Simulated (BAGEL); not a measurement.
# SiH3SO (SMILES O[SiH2][S]): UHF/3-21G (density fitting with qzvpp-jkfit)

What is the vertical electron affinity of SiH3SO at UHF/3-21G (density fitting with qzvpp-jkfit)? 

The calculation is run with BAGEL 1.2.2.

### Step 1. Starting point

SiH3SO: 6 atoms, total charge 0, spin state doublet. As SMILES, `O[SiH2][S]`. The coordinates come from a PBE0-D4/def2-TZVP relaxation. This is one conformer, not always the lowest.

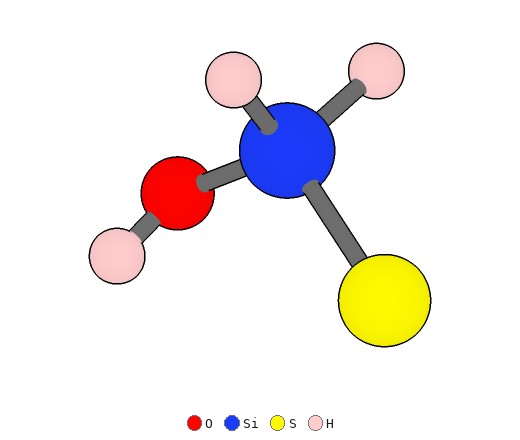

Viewed from a chosen angle; oxygen red, silicon blue, sulfur yellow, hydrogen pink.

### Step 2. A single-point energy at UHF/3-21G (density fitting with qzvpp-jkfit)

File input.json:

```json
{ "bagel": [

{
  "title": "molecule",
  "basis": "3-21g",
  "df_basis": "qzvpp-jkfit",
  "angstrom": true,
  "geometry": [
    { "atom": "O", "xyz": [   -0.506200,   -1.252800,    0.071600 ] },
    { "atom": "Si", "xyz": [    0.267300,    0.188600,    0.177600 ] },
    { "atom": "S", "xyz": [   -0.863300,    1.879100,   -0.400100 ] },
    { "atom": "H", "xyz": [   -0.970300,   -1.452500,   -0.743200 ] },
    { "atom": "H", "xyz": [    1.434000,    0.278400,   -0.746100 ] },
    { "atom": "H", "xyz": [    0.680600,    0.295200,    1.593900 ] }
  ]
},
{ "title": "uhf", "nopen": 1 },
{ "title": "print", "file": "orbitals.molden", "orbitals": true }

]}
```

The run is started by

```
$ BAGEL_NUM_THREADS=1 BAGEL input.json > input.out
```

The log of the run:

```text
* using 1 threads per process

  ===============================================================
  ===============================================================

  *** Geometry ***

  { "atom" : "O", "xyz" : [     -0.956579,     -2.367449,      0.135304 ] },
  { "atom" : "Si", "xyz" : [      0.505124,      0.356402,      0.335615 ] },
  { "atom" : "S", "xyz" : [     -1.631401,      3.550984,     -0.756079 ] },
  { "atom" : "H", "xyz" : [     -1.833601,     -2.744827,     -1.404444 ] },
  { "atom" : "H", "xyz" : [      2.709867,      0.526100,     -1.409925 ] },
  { "atom" : "H", "xyz" : [      1.286148,      0.557847,      3.012034 ] },

  Number of auxiliary basis functions:      387

  Since a DF basis is specified, we compute 2- and 3-index integrals:
    o Being stored without compression. Storage requirement is 0.005 GB

  Number of basis functions:       41
  Number of electrons      :       41

    * METHOD: MOLECULE                             0.10

  *** Open-shell HF ***

  === Nuclear Repulsion ===
   143.4161038558

      * DIIS with orbital gradients will be used.

  === UHF iteration (3-21g) ===
      0       -759.03932850          0.05621317           0.03
      1       -759.14370254          0.03284595           0.03
      2       -759.16992479          0.02039419           0.03
      3       -759.18185087          0.00171350           0.03
      4       -759.18253079          0.00053954           0.04
      5       -759.18264310          0.00024723           0.04
      6       -759.18268634          0.00017701           0.03
      7       -759.18271834          0.00012664           0.03
      8       -759.18273865          0.00009673           0.04
      9       -759.18274646          0.00009114           0.04
     10       -759.18275460          0.00008682           0.04
     11       -759.18278426          0.00006752           0.04
     12       -759.18281349          0.00003852           0.03
     13       -759.18282059          0.00002438           0.03
     14       -759.18282629          0.00001849           0.03
     15       -759.18282908          0.00001230           0.04
     16       -759.18282963          0.00000542           0.04
     17       -759.18282961          0.00000400           0.03
     18       -759.18282969          0.00000282           0.03
     19       -759.18282974          0.00000106           0.04
     20       -759.18282975          0.00000058           0.04
     21       -759.18282975          0.00000021           0.03
     22       -759.18282975          0.00000008           0.03
     23       -759.18282975          0.00000003           0.03
     24       -759.18282975          0.00000001           0.03
     25       -759.18282975          0.00000001           0.03
     26       -759.18282975          0.00000001           0.04
    * SCF iteration converged.

    * S^2 (UHF) is 0.7532

    * Permanent dipole moment:
           (   -0.239103,     0.427345,     0.390811) a.u.

    * METHOD: UHF                                  1.03

    * METHOD: PRINT                                0.01

  ===============================================================
```

Run time: 1.3 s. Hardware: 1 thread of Arm Neoverse V1, shared host; peak memory 0.081 GiB.

### Step 3. The singlet anion

File job.json:

```json
{ "bagel" : [

{
  "title" : "molecule",
  "basis" : "3-21g",
  "df_basis" : "qzvpp-jkfit",
  "angstrom" : true,
  "geometry" : [
    { "atom" : "O", "xyz" : [   -0.506200,   -1.252800,    0.071600 ] },
    { "atom" : "Si", "xyz" : [    0.267300,    0.188600,    0.177600 ] },
    { "atom" : "S", "xyz" : [   -0.863300,    1.879100,   -0.400100 ] },
    { "atom" : "H", "xyz" : [   -0.970300,   -1.452500,   -0.743200 ] },
    { "atom" : "H", "xyz" : [    1.434000,    0.278400,   -0.746100 ] },
    { "atom" : "H", "xyz" : [    0.680600,    0.295200,    1.593900 ] }
  ]
},
{
  "title" : "hf",
  "charge" : -1
},
{
  "title" : "print",
  "file" : "orbitals.molden",
  "orbitals" : true
}

]}
```

The run is started by

```
$ BAGEL_NUM_THREADS=1 BAGEL job.json > job.out
```

The log of the run:

```text
* using 1 threads per process

  ===============================================================
  ===============================================================

  *** Geometry ***

  { "atom" : "O", "xyz" : [     -0.956579,     -2.367449,      0.135304 ] },
  { "atom" : "Si", "xyz" : [      0.505124,      0.356402,      0.335615 ] },
  { "atom" : "S", "xyz" : [     -1.631401,      3.550984,     -0.756079 ] },
  { "atom" : "H", "xyz" : [     -1.833601,     -2.744827,     -1.404444 ] },
  { "atom" : "H", "xyz" : [      2.709867,      0.526100,     -1.409925 ] },
  { "atom" : "H", "xyz" : [      1.286148,      0.557847,      3.012034 ] },

  Number of auxiliary basis functions:      387

  Since a DF basis is specified, we compute 2- and 3-index integrals:
    o Being stored without compression. Storage requirement is 0.005 GB

  Number of basis functions:       41
  Number of electrons      :       41

    * METHOD: MOLECULE                             0.10

  *** RHF ***

  === Nuclear Repulsion ===
   143.4161038558

      * DIIS with orbital gradients will be used.

  === RHF iteration (3-21g) ===
      0       -759.09625819          0.02845452           0.02
      1       -759.20474502          0.01517208           0.02
      2       -759.23660784          0.00143065           0.02
      3       -759.23708739          0.00046640           0.02
      4       -759.23716979          0.00010588           0.02
      5       -759.23717591          0.00002208           0.02
      6       -759.23717627          0.00000481           0.02
      7       -759.23717629          0.00000132           0.02
      8       -759.23717629          0.00000035           0.02
      9       -759.23717629          0.00000011           0.02
     10       -759.23717629          0.00000005           0.02
     11       -759.23717629          0.00000001           0.02
    * SCF iteration converged.

    * Permanent dipole moment:
           (   -0.617880,     1.991739,     0.114375) a.u.

    * METHOD: HF                                   0.28

    * METHOD: PRINT                                0.01

  ===============================================================
```

Wall time 0.5 s (1 thread of Arm Neoverse V1, shared host); peak memory 0.081 GiB.

### Step 4. Results

At UHF/3-21G (density fitting with qzvpp-jkfit):

```
                                                            quantity          value
                                        doublet SiH3SO: total energy  -759.18283 Eh
                                       doublet SiH3SO: dipole moment         1.59 D
                                                doublet SiH3SO: ⟨S²⟩          0.753
                                         singlet anion: total energy  -759.23718 Eh
                                          singlet anion: HOMO energy       -2.70 eV
                                          singlet anion: LUMO energy        9.86 eV
singlet anion: HOMO–LUMO gap (to an unbound level, set by the basis)       12.56 eV
                   vertical electron affinity (to the singlet anion)       1.479 eV
```

**Reading.** At fixed nuclei the extra electron is bound by 1.48 eV (143 kJ/mol). The basis has no diffuse functions, so the error can be as large as this value.
